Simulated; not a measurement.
# Ta3Ga2: a trial structure relaxed, part 3 of 3

Where does this trial cell of Ta3Ga2 go when cell and atoms are let free?

DFT PBE, scalar-relativistic, plane waves, PAW.

## (5) Relaxation on the finer mesh

The end of the coarse run is made exact in the group found at a tolerance of 0.06 Å and reduced to its primitive cell.

input.yaml

```yaml
crystal:
  lattice:
    - [3.4879998597, 0.0, 0.0]
    - [0.0, 3.4879998597, 0.0]
    - [0.0, 0.0, 7.673314159]
  atoms:
    - { symbol: Ta, position: [0.0, 0.5, 0.603898175] }
    - { symbol: Ta, position: [0.5, 0.0, 0.396101825] }
    - { symbol: Ta, position: [0.5, 0.5, 0.0] }
    - { symbol: Ga, position: [0.0, 0.5, 0.2492675475] }
    - { symbol: Ga, position: [0.5, 0.0, 0.7507324525] }
basis:
  ecutwfc: 420
kpoints:
  mp_grid: { grid: [12, 12, 6] }
hamiltonian:
  xc: pbe
scf:
  occupations: { method: gaussian, width: 0.1 }
output:
  forces: true
  stress: true
  eigenvalues: true
  write_density: true
  write_potential: true
  elf: true
  volumetric_format: npy
relax:
  adjacent_minimum: "off"
  f_tol: 0.01
  max_steps: 80
  cell: { stress_tol: 0.05 }
```

The run is started by

```
$ dft run input.yaml --threads 1 --pin off --max-ram 2560MiB --backend cpu --events-out ev --progress --plain --runs-dir out
```

The program printed:

```text
Warning: RAYON_NUM_THREADS=1 ignored (pool sized by the plan → 1); use --threads N
Engine: dft, x86_64-unknown-linux-gnu
Pseudopotentials: kind: paw
Pseudopotential: Ta, paw, valence charge 13, recommended cutoff 420 eV (normal), Ta.paw
Pseudopotential: Ga, paw, valence charge 13, recommended cutoff 420 eV (normal), Ga.paw
Functional definition: PBE
  parameter kappa = 0.804
  parameter beta = 0.06672455060314922
  exchange = pbe_x(kappa = kappa, mu = beta*pi^2/3)
  correlation = pbe_c(beta = beta)
Crystal: 5 atoms, lattice volume = 93.355 Å³
Basis set: ecut = 420 eV, 1813 PW (Γ), exchange–correlation on 48×48×108 points (8 copies of the dense FFT grid, shifted against one another)
Bands: 39, of which v1, the nominal top of the filled ones, is band 33 counted from 1 (32 counted from 0)
Symmetry: 8 space group operations
Space group: P-4m2 (ITA 115), of the structure as read, at distance tolerance 4.5e-5 Å
k-points: 112 of 864 (time reversal used)
Non-local potential: Ta, projectors of the file, l = 0: 3, l = 1: 2, l = 2: 2, l = 3: 1
Non-local potential: Ga, projectors of the file, l = 0: 2, l = 1: 2, l = 2: 3, l = 3: 1
PAW form: soft (Blöchl's): semilocal exchange-correlation on the pseudo side does not see the compensation charge
PAW one-centre angular grid: Ta, 590 points (default); XC on 64 Gauss nodes
PAW one-centre angular grid: Ga, 590 points (default); XC on 64 Gauss nodes
Initial density: superposition of atomic densities (neutral atoms: chi_scale 0, normalization atom), corrected by the library's trained network
Initial wavefunctions: pseudopotential atomic-orbital guess
Functional: x = pbe(κ = 0.804, μ = 0.2195149727645171), c = pbe(β = 0.06672455060314922)
SCF iter   1: F=—  HF=-37361.606428 eV  |F-HF|=—  |Δ(HF+E_count)|=         —  Δρ=5.09e-3  dr2=4.65e-2  ethr=1.77e-3  ⟨swp⟩=5.5  Hψ=17452  notcnv=0
preconditioner: auto → Kerker (q_TF=auto, 2.569 Å⁻¹)  [metal: Δε(μ)=0.016 eV  Ē_g=10.326 eV  σ=0.100 eV  W_gap=0.09  n_scr=30 (ndim 8)  ℏωp=24.6 eV  f_vac=0.000  D(μ)=4.03/eV (n_scr^D=38)]
SCF iter   2: F=—  HF=-37361.602543 eV  |F-HF|=—  |Δ(HF+E_count)|=   3.88e-3  Δρ=3.14e-3  dr2=1.71e-2  ethr=7.16e-5  ⟨swp⟩=1.0  Hψ=5264  notcnv=0
SCF iter   3: F=—  HF=-37361.600379 eV  |F-HF|=—  |Δ(HF+E_count)|=   2.16e-3  Δρ=7.98e-4  dr2=7.77e-4  ethr=2.63e-5  ⟨swp⟩=2.2  Hψ=5602  notcnv=0
SCF iter   4: F=—  HF=-37361.600084 eV  |F-HF|=—  |Δ(HF+E_count)|=   2.95e-4  Δρ=3.95e-4  dr2=2.37e-4  ethr=1.20e-6  ⟨swp⟩=2.0  Hψ=6431  notcnv=0
SCF iter   5: F=—  HF=-37361.600032 eV  |F-HF|=—  |Δ(HF+E_count)|=   5.22e-5  Δρ=1.41e-4  dr2=3.64e-5  ethr=3.65e-7  ⟨swp⟩=2.0  Hψ=6492  notcnv=0
SCF iter   6: F=—  HF=-37361.600091 eV  |F-HF|=—  |Δ(HF+E_count)|=   5.85e-5  Δρ=4.47e-5  dr2=3.47e-6  ethr=5.60e-8  ⟨swp⟩=2.0  Hψ=5076  notcnv=0
SCF iter   7: F=—  HF=-37361.600091 eV  |F-HF|=—  |Δ(HF+E_count)|=   9.25e-8  Δρ=1.00e-5  dr2=1.24e-7  ethr=5.34e-9  ⟨swp⟩=2.0  Hψ=5207  notcnv=0
SCF iter   8: F=-37361.600091 eV  HF=-37361.600091 eV  |F-HF|=3.20e-10  |Δ(HF+E_count)|=   1.55e-8  Δρ=1.47e-6  dr2=2.04e-9  ethr=1.54e-10  ⟨swp⟩=12.2  Hψ=28385  notcnv=0
SCF 1 converged in 8 iterations: F = -37361.600091 eV  dr2 = 2.04e-9
relax step   1: F+E_penalty+E_count = -37361.60009069 eV  Δ(F+E_penalty+E_count) = +0.000e0 eV  max|allowed force component| = 2.707e-2 eV/Å  Δτ_max = 0.0000 Å  P = +0.070 GPa  Ω = 93.355 Å³  (8 SCF iters, dr2 threshold 1.00e-7 eV, accepted)
Crystal: 5 atoms, lattice volume = 93.437 Å³
Basis set: ecut = 420 eV, 1821 PW (Γ), exchange–correlation on 48×48×108 points (8 copies of the dense FFT grid, shifted against one another)
Initial density: handed on by an earlier stage of this run
Initial wavefunctions: those handed on with the density
iter 1 solved again at ethr=1.51e-7 eV; its pass at ethr=3.10e-3 eV (dr2=9.79e-5 eV) is discarded
SCF iter   1: F=—  HF=-37361.600061 eV  |F-HF|=—  |Δ(HF+E_count)|=         —  Δρ=2.82e-4  dr2=1.01e-4  ethr=1.51e-7  ⟨swp⟩=2.0  Hψ=19341  notcnv=0
preconditioner: auto → Kerker (q_TF=auto, 2.568 Å⁻¹)  [metal: Δε(μ)=0.004 eV  Ē_g=10.262 eV  σ=0.100 eV  W_gap=0.02  n_scr=30 (ndim 8)  ℏωp=24.6 eV  f_vac=0.000  D(μ)=4.04/eV (n_scr^D=38)]
SCF iter   2: F=—  HF=-37361.600103 eV  |F-HF|=—  |Δ(HF+E_count)|=   4.18e-5  Δρ=1.64e-4  dr2=3.62e-5  ethr=1.51e-7  ⟨swp⟩=1.2  Hψ=4394  notcnv=0
SCF iter   3: F=—  HF=-37361.600095 eV  |F-HF|=—  |Δ(HF+E_count)|=   7.76e-6  Δρ=5.13e-5  dr2=2.92e-6  ethr=5.57e-8  ⟨swp⟩=2.0  Hψ=6652  notcnv=0
SCF iter   4: F=—  HF=-37361.600094 eV  |F-HF|=—  |Δ(HF+E_count)|=   1.79e-6  Δρ=1.83e-5  dr2=4.87e-7  ethr=4.49e-9  ⟨swp⟩=2.0  Hψ=6653  notcnv=0
iter 5 did not close the SCF: its close was put off for the readings that it lacked (scf_convergence_deferred on its scf_iter line)
SCF iter   5: F=-37361.600093 eV  HF=-37361.600093 eV  |F-HF|=3.10e-8  |Δ(HF+E_count)|=   6.76e-8  Δρ=6.77e-6  dr2=5.44e-8  ethr=7.49e-10  ⟨swp⟩=2.0  Hψ=5554  notcnv=0
SCF iter   6: F=-37361.600093 eV  HF=-37361.600093 eV  |F-HF|=1.70e-9  |Δ(HF+E_count)|=   8.21e-9  Δρ=1.60e-6  dr2=4.78e-9  ethr=8.38e-11  ⟨swp⟩=6.0  Hψ=27027  notcnv=0
SCF 2 converged in 6 iterations: F = -37361.600093 eV  dr2 = 4.78e-9
relax step   2: F+E_penalty+E_count = -37361.60009343 eV  Δ(F+E_penalty+E_count) = -2.743e-6 eV  max|allowed force component| = 2.515e-2 eV/Å  Δτ_max = 0.0029 Å  P = -0.117 GPa  Ω = 93.437 Å³  energy of the carried Pulay correction = -2.791e-5 eV  (6 SCF iters, dr2 threshold 1.02e-7 eV, accepted)
Crystal: 5 atoms, lattice volume = 93.383 Å³
iter 1 solved again at ethr=1.39e-7 eV; its pass at ethr=3.10e-3 eV (dr2=9.03e-5 eV) is discarded
SCF iter   1: F=—  HF=-37361.600145 eV  |F-HF|=—  |Δ(HF+E_count)|=         —  Δρ=1.44e-4  dr2=9.20e-5  ethr=1.39e-7  ⟨swp⟩=2.0  Hψ=19338  notcnv=0
preconditioner: auto → Kerker (q_TF=auto, 2.568 Å⁻¹)  [metal: Δε(μ)=0.007 eV  Ē_g=10.260 eV  σ=0.100 eV  W_gap=0.04  n_scr=30 (ndim 8)  ℏωp=24.6 eV  f_vac=0.000  D(μ)=4.03/eV (n_scr^D=38)]
SCF iter   2: F=—  HF=-37361.600194 eV  |F-HF|=—  |Δ(HF+E_count)|=   4.90e-5  Δρ=8.06e-5  dr2=2.95e-5  ethr=1.39e-7  ⟨swp⟩=1.0  Hψ=4368  notcnv=0
SCF iter   3: F=—  HF=-37361.600190 eV  |F-HF|=—  |Δ(HF+E_count)|=   3.33e-6  Δρ=2.83e-5  dr2=1.07e-6  ethr=4.54e-8  ⟨swp⟩=2.6  Hψ=6596  notcnv=0
SCF iter   4: F=—  HF=-37361.600190 eV  |F-HF|=—  |Δ(HF+E_count)|=   5.43e-7  Δρ=1.13e-5  dr2=2.04e-7  ethr=1.65e-9  ⟨swp⟩=2.0  Hψ=6543  notcnv=0
iter 5 did not close the SCF: its close was put off for the readings that it lacked (scf_convergence_deferred on its scf_iter line)
SCF iter   5: F=-37361.600190 eV  HF=-37361.600190 eV  |F-HF|=1.83e-8  |Δ(HF+E_count)|=   4.57e-8  Δρ=3.77e-6  dr2=2.53e-8  ethr=3.14e-10  ⟨swp⟩=2.0  Hψ=5654  notcnv=0
SCF iter   6: F=-37361.600190 eV  HF=-37361.600190 eV  |F-HF|=9.17e-10  |Δ(HF+E_count)|=   3.31e-9  Δρ=9.10e-7  dr2=1.95e-9  ethr=3.89e-11  ⟨swp⟩=5.8  Hψ=25095  notcnv=0
SCF 3 converged in 6 iterations: F = -37361.600190 eV  dr2 = 1.95e-9
relax step   3: F+E_penalty+E_count = -37361.60018963 eV  Δ(F+E_penalty+E_count) = -9.620e-5 eV  max|allowed force component| = 1.294e-3 eV/Å  Δτ_max = 0.0013 Å  P = +0.002 GPa  Ω = 93.383 Å³  energy of the carried Pulay correction = -9.545e-6 eV  (6 SCF iters, dr2 threshold 1.81e-7 eV, accepted)
Initial wavefunctions: pseudopotential atomic-orbital guess (no wavefunctions were taken with the density)
iter 1 solved again at ethr=1.61e-8 eV; its pass at ethr=3.10e-3 eV (dr2=1.05e-5 eV) is discarded
SCF iter   1: F=—  HF=-37361.600143 eV  |F-HF|=—  |Δ(HF+E_count)|=         —  Δρ=1.25e-6  dr2=1.92e-9  ethr=1.61e-8  ⟨swp⟩=4.0  Hψ=30787  notcnv=0
preconditioner: auto → Kerker (q_TF=auto, 2.568 Å⁻¹)  [metal: Δε(μ)=0.006 eV  Ē_g=10.262 eV  σ=0.100 eV  W_gap=0.03  n_scr=30 (ndim 8)  ℏωp=24.6 eV  f_vac=0.000  D(μ)=4.03/eV (n_scr^D=38)]
SCF iter   2: F=—  HF=-37361.600198 eV  |F-HF|=—  |Δ(HF+E_count)|=   5.41e-5  Δρ=8.02e-7  dr2=1.13e-9  ethr=2.95e-12  ⟨swp⟩=3.0  Hψ=8840  notcnv=0
SCF iter   3: F=—  HF=-37361.600198 eV  |F-HF|=—  |Δ(HF+E_count)|=  5.82e-11  Δρ=3.45e-7  dr2=1.88e-10  ethr=1.74e-12  ⟨swp⟩=2.5  Hψ=5836  notcnv=0
iter 4 did not close the SCF: its close was put off for the readings that it lacked (scf_convergence_deferred on its scf_iter line)
SCF iter   4: F=-37361.600198 eV  HF=-37361.600198 eV  |F-HF|=2.91e-11  |Δ(HF+E_count)|=  2.18e-11  Δρ=2.27e-7  dr2=1.33e-11  ethr=1.00e-12  ⟨swp⟩=1.7  Hψ=5955  notcnv=0
iter 5 did not close the SCF: its close was put off for the readings that it lacked (scf_convergence_deferred on its scf_iter line)
SCF iter   5: F=-37361.600198 eV  HF=-37361.600198 eV  |F-HF|=7.28e-12  |Δ(HF+E_count)|=  2.91e-11  Δρ=1.23e-7  dr2=6.82e-12  ethr=1.00e-12  ⟨swp⟩=1.0  Hψ=4368  notcnv=0
iter 6 did not close the SCF: its close was put off for the readings that it lacked (scf_convergence_deferred on its scf_iter line)
SCF iter   6: F=-37361.600198 eV  HF=-37361.600198 eV  |F-HF|=7.28e-12  |Δ(HF+E_count)|=    0.00e0  Δρ=2.61e-8  dr2=5.05e-13  ethr=1.00e-12  ⟨swp⟩=1.0  Hψ=4368  notcnv=0
iter 7 did not close the SCF: its close was put off for the readings that it lacked (scf_convergence_deferred on its scf_iter line)
SCF iter   7: F=-37361.600198 eV  HF=-37361.600198 eV  |F-HF|=7.28e-12  |Δ(HF+E_count)|=  7.28e-12  Δρ=6.29e-9  dr2=2.93e-14  ethr=1.00e-12  ⟨swp⟩=1.0  Hψ=4368  notcnv=0
SCF iter   8: F=-37361.600198 eV  HF=-37361.600198 eV  |F-HF|=1.46e-11  |Δ(HF+E_count)|=  7.28e-12  Δρ=1.33e-9  dr2=1.58e-15  ethr=1.00e-12  ⟨swp⟩=3.0  Hψ=13803  notcnv=0
SCF 4 converged in 8 iterations: F = -37361.600198 eV  dr2 = 1.58e-15
relax step   4: F+E_penalty+E_count = -37361.60019755 eV  Δ(F+E_penalty+E_count) = -7.917e-6 eV  max|allowed force component| = 1.307e-3 eV/Å  Δτ_max = 0.0000 Å  P = +0.002 GPa  Ω = 93.383 Å³  stress off target by 5.48e-3 GPa  SCF on the basis re-selected at this cell (its energy is not comparable with the rows above)  (8 SCF iters)
basis re-selected at this cell: Δ(F+E_penalty+E_count) = -7.917e-6 eV, ΔP = +0.000 GPa vs the last step (what re-selecting the basis moved, of the pressure what is left beyond the Pulay correction that the steps carried, after the strain that the cell walked since its last selection, with what the two solves' SCF thresholds leave and, on support functions, any second-order correction that the steps lacked; it is no measure of the basis error at this ecutwfc). This SCF's stress stands 5.48e-3 GPa from its target on what of the cell is left free (relax.cell.stress_tol is 5.00e-2 GPa) and its largest allowed force component is 1.31e-3 eV/Å (relax.f_tol is 1.00e-2 eV/Å): within both
SCF converged after 8 iterations
Free energy (F): -37361.600198 eV
Harris-Foulkes:  -37361.600198 eV  (|F-HF|=1.46e-11)
Internal energy: -37361.580071 eV  (E = F + TS)
E sigma→0 (E₀):  -37361.590134 eV
Entropy (-TS):   -0.020127 eV (-4.025 meV/atom)
Fermi energy:    14.613699 eV
--- Per-component energies (eV) ---
  E_band       = -420.322120
  E_kinetic    = 1327.262340
  E_local      = -5719.491653  (includes V_loc(G=0)·N_el)
  E_nonlocal   = 884.059227
  E_hartree    = 2480.836066
  E_xc         = -794.738807
  E_vxc        = -729.463486  (∫ρ·V_xc dr)
  E_paw        = -29157.464430  (= ΣΔE_a)
  E_vpaw       = -1144.360873  (= ΣTr[D̂ρ^β])
  E_aug_tail   = 0.000192  (compensation charges beyond the density's cutoff)
  E_ewald      = -6382.043006
  E_smearing   = -0.020127  (= −TS)
  E_closure    = -0.000000  (closes the sum)
  Σ components = -37361.600198   (vs F -37361.600198, Δ=0.00e0)
--- Forces (eV/Å), atoms counted from 1 ---
  atom   1  Ta    -0.00000000     0.00000000     0.00130664
  atom   2  Ta    -0.00000000     0.00000000    -0.00130664
  atom   3  Ta     0.00000000    -0.00000000     0.00000000
  atom   4  Ga     0.00000000    -0.00000000    -0.00055408
  atom   5  Ga     0.00000000    -0.00000000     0.00055408
  max |Σ_I F_I| component: 1.05e-16 eV/Å
--- Stress (GPa, compression-positive) ---
        0.005485      -0.000000       0.000000
       -0.000000       0.005485       0.000000
        0.000000       0.000000      -0.004741
  P = ⅓ Tr σ = 0.0021 GPa (0.021 kbar)
--- Band table (eV; the first three rows and the last of 112) ---
  k-point 0: bands = ["-53.5848", "-53.1205", "-53.0497", "-20.0508", "-20.0508", "-19.9629", "-19.7538", "-19.7141", "-19.7141", "-19.4870", "-19.3696", "-19.3696", "0.4243", "0.4445", "0.4830", "0.4860", "0.4910", "0.4998", "0.4998", "0.5066", "0.5428", "0.5428", "4.9766", "7.0285", "9.2775", "11.8522", "11.9138", "13.1675", "13.9588", "14.1176", "14.1176", "14.9270", "14.9270", "15.2822", "15.3367", "17.0547", "17.2659", "17.2659", "17.6214"]
  k-point 1: bands = ["-53.5848", "-53.1205", "-53.0496", "-20.0507", "-20.0507", "-19.9646", "-19.7502", "-19.7142", "-19.7142", "-19.4889", "-19.3695", "-19.3695", "0.4254", "0.4442", "0.4823", "0.4863", "0.4907", "0.5002", "0.5002", "0.5069", "0.5424", "0.5424", "5.0577", "6.8047", "9.4799", "11.8374", "11.8742", "13.2031", "13.8956", "14.1428", "14.1428", "14.9776", "14.9776", "15.3301", "15.3379", "16.7938", "16.7938", "17.0487", "17.7200"]
  k-point 2: bands = ["-53.5848", "-53.1205", "-53.0496", "-20.0507", "-20.0507", "-19.9679", "-19.7429", "-19.7143", "-19.7143", "-19.4930", "-19.3694", "-19.3694", "0.4281", "0.4431", "0.4810", "0.4871", "0.4899", "0.5008", "0.5008", "0.5074", "0.5416", "0.5416", "5.2810", "6.3524", "9.8509", "11.6703", "11.8950", "13.3373", "13.7472", "14.1918", "14.1918", "15.1403", "15.1403", "15.3402", "15.3932", "16.1712", "16.1712", "17.0369", "18.0056"]
  k-point 111: bands = ["-53.5785", "-53.0783", "-53.0783", "-20.1493", "-20.1493", "-19.9506", "-19.8930", "-19.8606", "-19.6016", "-19.6016", "-19.4178", "-19.4027", "0.4394", "0.4394", "0.4698", "0.5074", "0.5112", "0.5237", "0.5350", "0.5350", "0.5891", "0.5891", "8.4549", "8.4549", "10.8803", "11.4071", "12.6190", "12.7734", "12.7734", "12.8151", "13.6508", "13.7189", "14.4554", "14.4554", "14.7307", "17.6515", "17.8054", "17.8054", "17.8665"]
--- Relaxed structure (3 steps of the walk, 3 accepted, 1 SCFs on fresh bases) ---
  F+E_penalty+E_count = -37361.60019755 eV   max|allowed force component| = 1.307e-3 eV/Å   (the final SCF, on the basis selected at the relaxed cell)
  cell:  # Å, volume = 93.3828 Å³
    - [3.4876318176279693, -2.313795674220782e-36, 1.7769950778015606e-33]
    - [-2.313795674220782e-36, 3.4876318176279693, 0.0]
    - [3.909243703966432e-33, 0.0, 7.677250022718706]
  atoms:
    - { symbol: Ta, position: [2.3190671134723378e-34, 0.5000000000000001, 0.6040235100252348] }
    - { symbol: Ta, position: [0.5000000000000001, -4.176194859519056e-53, 0.3959764899747653] }
    - { symbol: Ta, position: [0.5000000000000001, 0.5000000000000001, 2.1382117680737565e-50] }
    - { symbol: Ga, position: [4.527702459636465e-34, 0.5000000000000001, 0.2495658598679511] }
    - { symbol: Ga, position: [0.5000000000000001, -4.176194859519056e-53, 0.7504341401320491] }
```

Wall time 1.9 min (1 thread of Intel Xeon Platinum 8375C at 2.90GHz (Ice Lake), shared host); peak memory 0.59 GiB.

Step by step:

| step | energy from step 1 (eV/cell) | largest force component (eV/Å) | pressure (GPa) | volume (Å³) |
| --- | --- | --- | --- | --- |
| 1 | 0.0000 | 0.0271 | 0.07 | 93.35 |
| 2 | 0.0000 | 0.0251 | -0.12 | 93.44 |
| 3 | -0.0001 | 0.0013 | 0.00 | 93.38 |
| 4 | -0.0001 | 0.0013 | 0.00 | 93.38 |

Step 1 is the start. Step 4 repeats the geometry before it on a plane-wave basis chosen anew for that cell, so its energy need not be comparable with the rows above.

|  | before | after | change |
| --- | --- | --- | --- |
| a (Å) | 3.488 | 3.488 | 0.0 % |
| b (Å) | 3.488 | 3.488 | 0.0 % |
| c (Å) | 7.673 | 7.677 | +0.1 % |
| volume (Å³/atom) | 18.67 | 18.68 | 0.0 % |
| shortest distance (Å) | 2.588 | 2.591 | +0.1 % |
| space group (0.01 Å) | P-4m2 | P-4m2 | same |

The run keeps the 8 symmetry operations of the start, so it could not have lowered the symmetry.

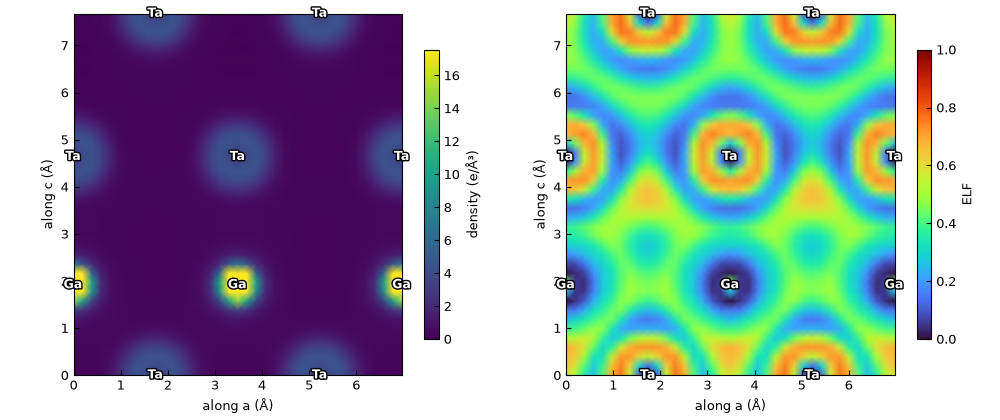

Density (left) and ELF (right) in a lattice plane of the grid's cell (edges 3.49 and 7.68 Å, at 0.500 of the third edge), which holds Ta and Ga. Only atoms in the plane are labelled; the density scale stops at 17.56 e/Å³. Both are smooth fields of the valence electrons: close to the nuclei they are not physical.

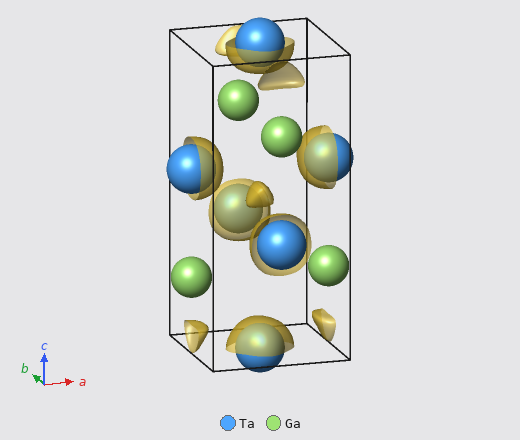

Surface of ELF = 0.59, drawn in one cell.

The highest ELF values outside the cores: 0.68 beside Ga, off the lines to its neighbours, 1.3 Å from Ga; 0.65 between the atoms, 1.9 Å from Ta.

## (6) Variant: mixing.algorithm anderson, mixing.beta 0.9, mixing.ndim 16, f_tol 0.005, max_displacement 0.05

input.yaml, as its differences from that of step 5:

```diff
@@ -19,14 +19,12 @@
   occupations: { method: gaussian, width: 0.1 }
+  mixing: { algorithm: anderson, beta: 0.9, ndim: 16 }
 output:
   forces: true
+  eigenvalues: true
   stress: true
-  eigenvalues: true
-  write_density: true
-  write_potential: true
-  elf: true
-  volumetric_format: npy
 relax:
   adjacent_minimum: "off"
-  f_tol: 0.01
+  f_tol: 0.005
   max_steps: 80
   cell: { stress_tol: 0.05 }
+  max_displacement: 0.05
```

The run is started by

```
$ dft run input.yaml --threads 1 --pin off --max-ram 2560MiB --backend cpu --events-out ev --progress --plain --runs-dir out
```

The program printed (excerpt; [...] marks lines left out):

```text
Warning: RAYON_NUM_THREADS=1 ignored (pool sized by the plan → 1); use --threads N
[...]
Pseudopotentials: kind: paw
Pseudopotential: Ta, paw, valence charge 13, recommended cutoff 420 eV (normal), Ta.paw
Pseudopotential: Ga, paw, valence charge 13, recommended cutoff 420 eV (normal), Ga.paw
Functional definition: PBE
[...]
Crystal: 5 atoms, lattice volume = 93.355 Å³
[...]
  cell:  # Å, volume = 93.3828 Å³
    - [3.487631241310776, 0.0, 2.961658463002601e-34]
    - [0.0, 3.487631241310776, 0.0]
    - [6.515406173277387e-34, 0.0, 7.677247630487843]
  atoms:
    - { symbol: Ta, position: [8.834541384656513e-35, 0.5, 0.6040234680476716] }
    - { symbol: Ta, position: [0.5, 0.0, 0.39597653195232846] }
    - { symbol: Ta, position: [0.5, 0.5, 2.8259032538472256e-21] }
    - { symbol: Ga, position: [-2.9816577173215746e-34, 0.5, 0.24956568243551938] }
    - { symbol: Ga, position: [0.5, 0.0, 0.7504343175644806] }
```

It took 2.4 min on 1 thread of Intel Xeon Platinum 8375C at 2.90GHz (Ice Lake), shared host; peak memory 0.58 GiB.

```tsv
run	ending	energy change	pressure (GPa)	gap (eV)	force (eV/Å)	cycles	time
step 5	converged	0	0.0	0.00	0.00	-	1.9 min
variant	converged	0.0 meV/atom	0.0	0.00	0.00	-	2.4 min
```

The changed mixing, convergence setting and walk settings doesn't alter the result here (within 0.5 meV/atom).

## (7) Summary of results

The summary covers parts 1 to 3. Changes of volume or cell count from the first structure of part 1.

```
                              quantity                                                                      value
symmetry at the end (tolerance 0.05 Å)                                                space group P-4m2 (No. 115)
                     conventional cell  a = 3.488 Å, b = 3.488 Å, c = 7.677 Å, α = 90.00°, β = 90.00°, γ = 90.00°
                                volume                                                              18.68 Å³/atom
              energy over the elements                                                              +0.24 eV/atom
                       gap on the mesh                                                               none (metal)
```

In words: The space group P-4m2 (No. 115) is kept, and the volume per atom grows by 3.2 % from the first guess. With a positive formation energy it can't be a ground state. No finished test with a distortion of lower symmetry is shown, so the end may be a saddle point. The runs treat Ta without spin-orbit coupling.
